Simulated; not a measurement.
## The perfect (8,0) GaN nanotube

Wanted: the relaxed geometry and the bands of the (8,0) GaN nanotube.

Calculated with an electronic-structure code; DFT PBE, plane waves, PAW; relaxation of a wire's period, in the first sound run; inputs show where later runs differ.

## 1. Starting point

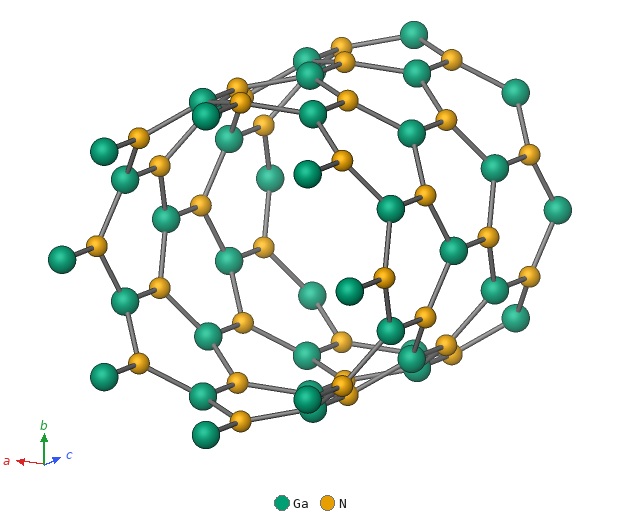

The starting structure, seen at a slant to the c axis (gallium teal, nitrogen orange). 1×1×2 cells are drawn. Some periodic images of atoms are drawn too.

The cell holds 32 atoms: 16 Ga and 16 N. Cell: a = 14.960 Å, b = 14.960 Å, c = 5.550 Å, α = 90.0°, β = 90.0°, γ = 90.0°. Vacuum lies along a and b. The structure's axis is c.

As a file:

```xyz
32
Lattice="14.9600 0.0000 0.0000 0.0000 14.9600 0.0000 0.0000 0.0000 5.5500" Properties=species:S:1:pos:R:3
Ga    3.4000    7.4798    0.0000
Ga    4.5950   10.3647    0.0000
Ga    4.5950    4.5950    0.0000
Ga    7.4798   11.5597    0.0000
Ga    7.4798    3.4000    0.0000
Ga   10.3647   10.3647    0.0000
Ga   10.3647    4.5950    0.0000
Ga   11.5597    7.4798    0.0000
N     3.4000    7.4798    1.8500
N     4.5950   10.3647    1.8500
N     4.5950    4.5950    1.8500
N     7.4798   11.5597    1.8500
N     7.4798    3.4000    1.8500
N    10.3647   10.3647    1.8500
N    10.3647    4.5950    1.8500
N    11.5597    7.4798    1.8500
Ga    3.7106    9.0411    2.7750
Ga    3.7106    5.9185    2.7750
Ga    5.9185   11.2491    2.7750
Ga    5.9185    3.7106    2.7750
Ga    9.0411   11.2491    2.7750
Ga    9.0411    3.7106    2.7750
Ga   11.2491    9.0411    2.7750
Ga   11.2491    5.9185    2.7750
N     3.7106    9.0411    4.6250
N     3.7106    5.9185    4.6250
N     5.9185   11.2491    4.6250
N     5.9185    3.7106    4.6250
N     9.0411   11.2491    4.6250
N     9.0411    3.7106    4.6250
N    11.2491    9.0411    4.6250
N    11.2491    5.9185    4.6250
```

## 2. Relaxation of atoms and period

Band widths follow the bond lengths, so the wire is relaxed first. The atoms and the third cell vector are free; the box across stays fixed as vacuum. A Fermi-Dirac smearing is set since the result may be a metal. The pressure printed is a third of the stress's trace over the whole box, vacuum included; only the stress along the axis is relaxed.

Input file input.yaml:

```yaml
crystal:
  lattice:
    - [14.96, 0.0, 0.0]
    - [0.0, 14.96, 0.0]
    - [0.0, 0.0, 5.55]
  atoms:
    - { symbol: Ga, position: [0.227272727, 0.499988892, 0.0] }
    - { symbol: Ga, position: [0.307149443, 0.692828342, 0.0] }
    - { symbol: Ga, position: [0.307149443, 0.307149443, 0.0] }
    - { symbol: Ga, position: [0.499988892, 0.772705057, 0.0] }
    - { symbol: Ga, position: [0.499988892, 0.227272727, 0.0] }
    - { symbol: Ga, position: [0.692828342, 0.692828342, 0.0] }
    - { symbol: Ga, position: [0.692828342, 0.307149443, 0.0] }
    - { symbol: Ga, position: [0.772705057, 0.499988892, 0.0] }
    - { symbol: "N", position: [0.227272727, 0.499988892, 0.333333333] }
    - { symbol: "N", position: [0.307149443, 0.692828342, 0.333333333] }
    - { symbol: "N", position: [0.307149443, 0.307149443, 0.333333333] }
    - { symbol: "N", position: [0.499988892, 0.772705057, 0.333333333] }
    - { symbol: "N", position: [0.499988892, 0.227272727, 0.333333333] }
    - { symbol: "N", position: [0.692828342, 0.692828342, 0.333333333] }
    - { symbol: "N", position: [0.692828342, 0.307149443, 0.333333333] }
    - { symbol: "N", position: [0.772705057, 0.499988892, 0.333333333] }
    - { symbol: Ga, position: [0.248032009, 0.60435285, 0.5] }
    - { symbol: Ga, position: [0.248032009, 0.395624934, 0.5] }
    - { symbol: Ga, position: [0.395624934, 0.751945775, 0.5] }
    - { symbol: Ga, position: [0.395624934, 0.248032009, 0.5] }
    - { symbol: Ga, position: [0.60435285, 0.751945775, 0.5] }
    - { symbol: Ga, position: [0.60435285, 0.248032009, 0.5] }
    - { symbol: Ga, position: [0.751945775, 0.60435285, 0.5] }
    - { symbol: Ga, position: [0.751945775, 0.395624934, 0.5] }
    - { symbol: "N", position: [0.248032009, 0.60435285, 0.833333333] }
    - { symbol: "N", position: [0.248032009, 0.395624934, 0.833333333] }
    - { symbol: "N", position: [0.395624934, 0.751945775, 0.833333333] }
    - { symbol: "N", position: [0.395624934, 0.248032009, 0.833333333] }
    - { symbol: "N", position: [0.60435285, 0.751945775, 0.833333333] }
    - { symbol: "N", position: [0.60435285, 0.248032009, 0.833333333] }
    - { symbol: "N", position: [0.751945775, 0.60435285, 0.833333333] }
    - { symbol: "N", position: [0.751945775, 0.395624934, 0.833333333] }
kpoints:
  mp_grid: { grid: [1, 1, 15] }
scf:
  occupations: { method: fermi_dirac, width: 0.05 }
hamiltonian:
  xc: pbe
relax:
  cell: { fix: [a, b, alpha, beta, gamma] }
  max_steps: 45
  f_tol: 0.03
```

Started as:

```console
$ dft run input.yaml --threads 4 --pin off --max-ram 16384MiB --backend cpu --events-out ev --progress --plain --runs-dir out
```

Numbers of over 12 decimals in the logs are rounded to 6 here.

The program printed:

```text
Engine: dft, aarch64-unknown-linux-gnu
Pseudopotentials: kind: paw
Pseudopotential: Ga, paw, valence charge 13, recommended cutoff 420 eV (normal), Ga.paw
Pseudopotential: N, paw, valence charge 5, recommended cutoff 420 eV (normal), N.paw
Functional definition: PBE
  parameter kappa = 0.804
  parameter beta = 0.066725
  exchange = pbe_x(kappa = kappa, mu = beta*pi^2/3)
  correlation = pbe_c(beta = beta)
Crystal: 32 atoms, lattice volume = 1242.099 Å³
Basis set: ecut = 420 eV, 24247 PW (Γ), exchange–correlation on 200×200×80 points (8 copies of the dense FFT grid, shifted against one another)
Bands: 176, of which v1, the nominal top of the filled ones, is band 144 counted from 1 (143 counted from 0)
Symmetry: 8 space group operations
Space group: P4mm (ITA 99), of the structure as read, at distance tolerance 1.1e-4 Å
k-points: 8 of 15 (time reversal used)
Non-local potential: Ga, projectors of the file, l = 0: 2, l = 1: 2, l = 2: 3, l = 3: 1
Non-local potential: N, projectors of the file, l = 0: 2, l = 1: 2, l = 2: 1
PAW form: soft (Blöchl's): semilocal exchange-correlation on the pseudo side does not see the compensation charge
PAW one-centre angular grid: Ga, 590 points (default); XC on 64 Gauss nodes
PAW one-centre angular grid: N, 110 points (default); XC on 64 Gauss nodes
Initial density: superposition of atomic densities (neutral atoms: chi_scale 0, normalization atom), corrected by the library's trained network
Initial wavefunctions: pseudopotential atomic-orbital guess
Functional: x = pbe(κ = 0.804, μ = 0.219515), c = pbe(β = 0.066725)
SCF iter   1: F=—  HF=-66672.625833 eV  |F-HF|=—  |Δ(HF+E_count)|=         —  Δρ=1.87e-3  dr2=2.94e-2  ethr=1.77e-3  ⟨swp⟩=6.0  Hψ=5927  notcnv=0  defer=45
preconditioner: auto → Resta (q_TF=auto, 2.138 Å⁻¹)  ε∞=2.5  [insulator: Δε(μ)=1.828 eV  Ē_g=14.759 eV  σ=0.050 eV  W_gap=1.00  n_scr=202 (ndim 8)  ℏωp=17.9 eV  f_vac=0.592  D(μ)=0.00/eV (n_scr^D=0)  ε∞_Penn≈2.5  vacuum switching on, ρ_ref=1.6e-2 e/Å³]
SCF iter   2: F=—  HF=-66672.645976 eV  |F-HF|=—  |Δ(HF+E_count)|=   2.01e-2  Δρ=8.20e-4  dr2=4.50e-3  ethr=1.02e-5  ⟨swp⟩=2.0  Hψ=2053  notcnv=0  defer=212
SCF iter   3: F=—  HF=-66672.654855 eV  |F-HF|=—  |Δ(HF+E_count)|=   8.88e-3  Δρ=3.81e-4  dr2=1.09e-3  ethr=1.56e-6  ⟨swp⟩=2.0  Hψ=1614  notcnv=0  defer=212
SCF iter   4: F=—  HF=-66672.656972 eV  |F-HF|=—  |Δ(HF+E_count)|=   2.12e-3  Δρ=6.95e-5  dr2=4.23e-5  ethr=3.78e-7  ⟨swp⟩=2.0  Hψ=2381  notcnv=0  defer=212
SCF iter   5: F=—  HF=-66672.656284 eV  |F-HF|=—  |Δ(HF+E_count)|=   6.88e-4  Δρ=2.58e-5  dr2=6.41e-6  ethr=1.47e-8  ⟨swp⟩=2.0  Hψ=2348  notcnv=0  defer=212
SCF iter   6: F=—  HF=-66672.656289 eV  |F-HF|=—  |Δ(HF+E_count)|=   4.68e-6  Δρ=8.59e-6  dr2=8.85e-7  ethr=2.23e-9  ⟨swp⟩=2.0  Hψ=2348  notcnv=0  defer=212
SCF iter   7: F=—  HF=-66672.656290 eV  |F-HF|=—  |Δ(HF+E_count)|=   1.02e-6  Δρ=4.84e-6  dr2=3.49e-7  ethr=3.07e-10  ⟨swp⟩=2.0  Hψ=2348  notcnv=0  defer=212
SCF iter   8: F=-66672.656290 eV  HF=-66672.656290 eV  |F-HF|=1.89e-8  |Δ(HF+E_count)|=   4.48e-8  Δρ=1.21e-6  dr2=1.15e-8  ethr=3.47e-11  ⟨swp⟩=2.8  Hψ=4266  notcnv=0
SCF 1 converged in 8 iterations: F = -66672.656290 eV  dr2 = 1.15e-8
  greatest PAW one-centre occupation: 0.996 electrons in one spin orbital (limit 2), on the Ga atom at site 19 (counted from 0), in its partial waves of l = 2
relax step   1: F+E_penalty+E_count = -66672.65628996 eV  Δ(F+E_penalty+E_count) = +0.000e0 eV  max|allowed force component| = 6.371e-1 eV/Å  Δτ_max = 0.0000 Å  P = +1.190 GPa  Ω = 1242.099 Å³  fix = [a, b, alpha, beta, gamma]  reactions: a +1.401, b +1.401 GPa  (8 SCF iters, dr2 threshold 1.00e-7 eV, accepted)
Crystal: 32 atoms, lattice volume = 1239.558 Å³
Basis set: ecut = 420 eV, 24223 PW (Γ), exchange–correlation on 200×200×80 points (8 copies of the dense FFT grid, shifted against one another)
Initial density: handed on by an earlier stage of this run
Initial wavefunctions: those handed on with the density
iter 1 solved again at ethr=5.12e-4 eV; its pass at ethr=3.10e-3 eV (dr2=1.47e0 eV) is discarded
SCF iter   1: F=—  HF=-66673.750454 eV  |F-HF|=—  |Δ(HF+E_count)|=         —  Δρ=7.07e-3  dr2=1.51e0  ethr=5.12e-4  ⟨swp⟩=3.2  Hψ=5609  notcnv=0
preconditioner: auto → Resta (q_TF=auto, 2.139 Å⁻¹)  ε∞=2.5  [insulator: Δε(μ)=1.910 eV  Ē_g=14.726 eV  σ=0.050 eV  W_gap=1.00  n_scr=202 (ndim 8)  ℏωp=17.9 eV  f_vac=0.590  D(μ)=0.00/eV (n_scr^D=0)  ε∞_Penn≈2.5  vacuum switching on, ρ_ref=1.6e-2 e/Å³]
SCF iter   2: F=—  HF=-66673.336157 eV  |F-HF|=—  |Δ(HF+E_count)|=   4.14e-1  Δρ=2.74e-3  dr2=8.18e-2  ethr=5.12e-4  ⟨swp⟩=4.4  Hψ=2319  notcnv=0
SCF iter   3: F=—  HF=-66673.314684 eV  |F-HF|=—  |Δ(HF+E_count)|=   2.15e-2  Δρ=8.66e-4  dr2=5.03e-3  ethr=2.84e-5  ⟨swp⟩=2.4  Hψ=2061  notcnv=0  defer=23
SCF iter   4: F=—  HF=-66673.314371 eV  |F-HF|=—  |Δ(HF+E_count)|=   3.13e-4  Δρ=2.62e-4  dr2=6.80e-4  ethr=1.75e-6  ⟨swp⟩=2.0  Hψ=2408  notcnv=0  defer=22
SCF iter   5: F=—  HF=-66673.312939 eV  |F-HF|=—  |Δ(HF+E_count)|=   1.43e-3  Δρ=9.62e-5  dr2=7.27e-5  ethr=2.36e-7  ⟨swp⟩=2.0  Hψ=2468  notcnv=0  defer=22
SCF iter   6: F=—  HF=-66673.312959 eV  |F-HF|=—  |Δ(HF+E_count)|=   2.04e-5  Δρ=2.49e-5  dr2=9.26e-6  ethr=2.53e-8  ⟨swp⟩=2.0  Hψ=1700  notcnv=0  defer=22
SCF iter   7: F=-66673.312958 eV  HF=-66673.312958 eV  |F-HF|=4.64e-7  |Δ(HF+E_count)|=   1.01e-6  Δρ=7.90e-6  dr2=1.28e-6  ethr=1.11e-9  ⟨swp⟩=4.0  Hψ=4787  notcnv=0
SCF 2 converged in 7 iterations: F = -66673.312958 eV  dr2 = 1.28e-6
  greatest PAW one-centre occupation: 0.996 electrons in one spin orbital (limit 2), on the Ga atom at site 5 (counted from 0), in its partial waves of l = 2
relax step   2: F+E_penalty+E_count = -66673.31295769 eV  Δ(F+E_penalty+E_count) = -6.567e-1 eV  max|allowed force component| = 1.632e-1 eV/Å  Δτ_max = 0.1003 Å  P = +0.465 GPa  Ω = 1239.558 Å³  energy of the carried Pulay correction = +2.244e-3 eV  fix = [a, b, alpha, beta, gamma]  reactions: a +0.573, b +0.573 GPa  (7 SCF iters, dr2 threshold 3.20e-6 eV, accepted)
Crystal: 32 atoms, lattice volume = 1237.592 Å³
Basis set: ecut = 420 eV, 24159 PW (Γ), exchange–correlation on 200×200×80 points (8 copies of the dense FFT grid, shifted against one another)
iter 1 solved again at ethr=1.04e-4 eV; its pass at ethr=3.10e-3 eV (dr2=2.98e-1 eV) is discarded
SCF iter   1: F=—  HF=-66673.448879 eV  |F-HF|=—  |Δ(HF+E_count)|=         —  Δρ=4.03e-3  dr2=3.13e-1  ethr=1.04e-4  ⟨swp⟩=4.6  Hψ=5035  notcnv=0
[...]
Initial wavefunctions: pseudopotential atomic-orbital guess (no wavefunctions were taken with the density)
iter 1 solved again at ethr=4.59e-8 eV; its pass at ethr=3.10e-3 eV (dr2=1.32e-4 eV) is discarded
SCF iter   1: F=—  HF=-66673.362766 eV  |F-HF|=—  |Δ(HF+E_count)|=         —  Δρ=1.35e-5  dr2=3.21e-7  ethr=4.59e-8  ⟨swp⟩=4.1  Hψ=10546  notcnv=0
preconditioner: auto → Resta (q_TF=auto, 2.140 Å⁻¹)  ε∞=2.5  [insulator: Δε(μ)=1.918 eV  Ē_g=14.754 eV  σ=0.050 eV  W_gap=1.00  n_scr=202 (ndim 8)  ℏωp=17.9 eV  f_vac=0.587  D(μ)=0.00/eV (n_scr^D=0)  ε∞_Penn≈2.5  vacuum switching on, ρ_ref=1.6e-2 e/Å³]
SCF iter   2: F=—  HF=-66673.361366 eV  |F-HF|=—  |Δ(HF+E_count)|=   1.40e-3  Δρ=7.13e-6  dr2=1.30e-7  ethr=1.11e-10  ⟨swp⟩=3.0  Hψ=2705  notcnv=0
SCF iter   3: F=—  HF=-66673.361366 eV  |F-HF|=—  |Δ(HF+E_count)|=   2.89e-7  Δρ=2.47e-6  dr2=2.29e-8  ethr=4.52e-11  ⟨swp⟩=2.0  Hψ=2465  notcnv=0
SCF iter   4: F=—  HF=-66673.361366 eV  |F-HF|=—  |Δ(HF+E_count)|=   2.67e-8  Δρ=3.54e-7  dr2=1.29e-9  ethr=7.95e-12  ⟨swp⟩=2.0  Hψ=2560  notcnv=0
SCF iter   5: F=-66673.361366 eV  HF=-66673.361366 eV  |F-HF|=0.00e0  |Δ(HF+E_count)|=    0.00e0  Δρ=1.62e-7  dr2=2.06e-10  ethr=1.00e-12  ⟨swp⟩=5.0  Hψ=4812  notcnv=0
SCF 5 converged in 5 iterations: F = -66673.361366 eV  dr2 = 2.06e-10
  greatest PAW one-centre occupation: 0.996 electrons in one spin orbital (limit 2), on the Ga atom at site 2 (counted from 0), in its partial waves of l = 2
relax step   5: F+E_penalty+E_count = -66673.36136645 eV  Δ(F+E_penalty+E_count) = +4.025e-3 eV  max|allowed force component| = 5.524e-3 eV/Å  Δτ_max = 0.0000 Å  P = +0.010 GPa  Ω = 1237.143 Å³  fix = [a, b, alpha, beta, gamma]  reactions: a +0.011, b +0.011 GPa  stress off target by 7.36e-3 GPa on what of the cell is left free  SCF on the basis re-selected at this cell (its energy is not comparable with the rows above)  (5 SCF iters)
basis re-selected at this cell: Δ(F+E_penalty+E_count) = +4.025e-3 eV, ΔP = -0.005 GPa vs the last step (what re-selecting the basis moved, of the pressure what is left beyond the Pulay correction that the steps carried, after the strain that the cell walked since its last selection, with what the two solves' SCF thresholds leave and, on support functions, any second-order correction that the steps lacked; it is no m [...]
SCF converged after 5 iterations
Free energy (F): -66673.361366 eV
Harris-Foulkes:  -66673.361366 eV  (|F-HF|=0.00e0)
Internal energy: -66673.361366 eV  (E = F + TS)
E sigma→0 (E₀):  -66673.361366 eV
Fermi energy:    -0.057628 eV
--- Per-component energies (eV) ---
  E_band       = -3107.340331
  E_kinetic    = 3908.585479
  E_local      = -99306.247134  (includes V_loc(G=0)·N_el)
  E_nonlocal   = 7566.367771
  E_hartree    = 46892.946753
  E_xc         = -2043.165641
  E_vxc        = -2118.820373  (∫ρ·V_xc dr)
  E_paw        = -33893.072117  (= ΣΔE_a)
  E_vpaw       = -6943.118081  (= ΣTr[D̂ρ^β])
  E_aug_tail   = -0.000509  (compensation charges beyond the density's cutoff)
  E_ewald      = 10201.224033
  E_smearing   = -0.000000  (= −TS)
  E_closure    = -0.000000  (closes the sum)
  Σ components = -66673.361366   (vs F -66673.361366, Δ=0.00e0)
--- Forces (eV/Å), atoms counted from 1 ---
  atom   1  Ga    -0.00552405    -0.00000000    -0.00357766
  atom   2  Ga    -0.00402366     0.00402366    -0.00360802
  atom   3  Ga    -0.00402366    -0.00402366    -0.00360802
  atom   4  Ga    -0.00000000     0.00552405    -0.00357766
  atom   5  Ga    -0.00000000    -0.00552405    -0.00357766
  atom   6  Ga     0.00402366     0.00402366    -0.00360802
  atom   7  Ga     0.00402366    -0.00402366    -0.00360802
  atom   8  Ga     0.00552405     0.00000000    -0.00357766
  atom   9  N      0.00300251     0.00000000     0.00361196
  atom  10  N      0.00206154    -0.00206154     0.00355868
  atom  11  N      0.00206154     0.00206154     0.00355868
  atom  12  N      0.00000000    -0.00300251     0.00361196
  atom  13  N      0.00000000     0.00300251     0.00361196
  atom  14  N     -0.00206154    -0.00206154     0.00355868
  atom  15  N     -0.00206154     0.00206154     0.00355868
  atom  16  N     -0.00300251    -0.00000000     0.00361196
  atom  17  Ga    -0.00517113     0.00207668    -0.00358809
  atom  18  Ga    -0.00517113    -0.00207668    -0.00358809
  atom  19  Ga    -0.00207668     0.00517113    -0.00358809
  atom  20  Ga    -0.00207668    -0.00517113    -0.00358809
  atom  21  Ga     0.00207668     0.00517113    -0.00358809
  atom  22  Ga     0.00207668    -0.00517113    -0.00358809
  atom  23  Ga     0.00517113     0.00207668    -0.00358809
  atom  24  Ga     0.00517113    -0.00207668    -0.00358809
  atom  25  N      0.00274143    -0.00114168     0.00359567
  atom  26  N      0.00274143     0.00114168     0.00359567
  atom  27  N      0.00114168    -0.00274143     0.00359567
  atom  28  N      0.00114168     0.00274143     0.00359567
  atom  29  N     -0.00114168    -0.00274143     0.00359567
  atom  30  N     -0.00114168     0.00274143     0.00359567
  atom  31  N     -0.00274143    -0.00114168     0.00359567
  atom  32  N     -0.00274143     0.00114168     0.00359567
  max |Σ_I F_I| component: 4.29e-7 eV/Å
--- Stress (GPa, compression-positive) ---
        0.010576      -0.000000       0.000000
       -0.000000       0.010576      -0.000000
        0.000000      -0.000000       0.007362
  P = ⅓ Tr σ = 0.0095 GPa (0.095 kbar)
--- Relaxed structure (4 steps of the walk, 4 accepted, 1 SCFs on fresh bases) ---
  F+E_penalty+E_count = -66673.36136645 eV   max|allowed force component| = 5.524e-3 eV/Å   (the final SCF, on the basis selected at the relaxed cell)
  cell:  # Å, volume = 1237.1427 Å³
    - [14.96, 0.0, 0]
    - [0.0, 14.96, 0.0]
    - [0, 0.0, 5.527855]
  atoms:
    - { symbol: Ga, position: [0.226774, 0.499989, -0.000931522] }
    - { symbol: Ga, position: [0.306776, 0.693202, -0.000924507] }
    - { symbol: Ga, position: [0.306776, 0.306776, -0.000924507] }
    - { symbol: Ga, position: [0.499989, 0.773204, -0.000931522] }
    - { symbol: Ga, position: [0.499989, 0.226774, -0.000931522] }
    - { symbol: Ga, position: [0.693202, 0.693202, -0.000924507] }
    - { symbol: Ga, position: [0.693202, 0.306776, -0.000924507] }
    - { symbol: Ga, position: [0.773204, 0.499989, -0.000931522] }
    - { symbol: N, position: [0.217597, 0.499989, 0.334255] }
    - { symbol: N, position: [0.300266, 0.699712, 0.334267] }
    - { symbol: N, position: [0.300266, 0.300266, 0.334267] }
    - { symbol: N, position: [0.499989, 0.782380, 0.334255] }
    - { symbol: N, position: [0.499989, 0.217597, 0.334255] }
    - { symbol: N, position: [0.699712, 0.699712, 0.334267] }
    - { symbol: N, position: [0.699712, 0.300266, 0.334267] }
    - { symbol: N, position: [0.782380, 0.499989, 0.334255] }
    - { symbol: Ga, position: [0.247555, 0.604556, 0.499071] }
    - { symbol: Ga, position: [0.247555, 0.395421, 0.499071] }
    - { symbol: Ga, position: [0.395421, 0.752423, 0.499071] }
    - { symbol: Ga, position: [0.395421, 0.247555, 0.499071] }
    - { symbol: Ga, position: [0.604556, 0.752423, 0.499071] }
    - { symbol: Ga, position: [0.604556, 0.247555, 0.499071] }
    - { symbol: Ga, position: [0.752423, 0.604556, 0.499071] }
    - { symbol: Ga, position: [0.752423, 0.395421, 0.499071] }
    - { symbol: N, position: [0.239062, 0.608070, 0.834262] }
    - { symbol: N, position: [0.239062, 0.391908, 0.834262] }
    - { symbol: N, position: [0.391908, 0.760916, 0.834262] }
    - { symbol: N, position: [0.391908, 0.239062, 0.834262] }
    - { symbol: N, position: [0.608070, 0.760916, 0.834262] }
    - { symbol: N, position: [0.608070, 0.239062, 0.834262] }
    - { symbol: N, position: [0.760916, 0.608070, 0.834262] }
    - { symbol: N, position: [0.760916, 0.391908, 0.834262] }
```

It took 4.4 min on 4 threads of Arm Neoverse V1, shared host; peak memory 4.1 GiB; 17 min of CPU time.

[end of part 1 of 4]

[Logs are printed without paths, hosts, clocks, repeated set-up lines and the standing remarks that a program may print on its own settings, such as how far it seeks lower states.]

[Hosts, paths, dates, database ids (printed as entryN), source tags and the programs' standing remarks are cut or masked in the printed files.]
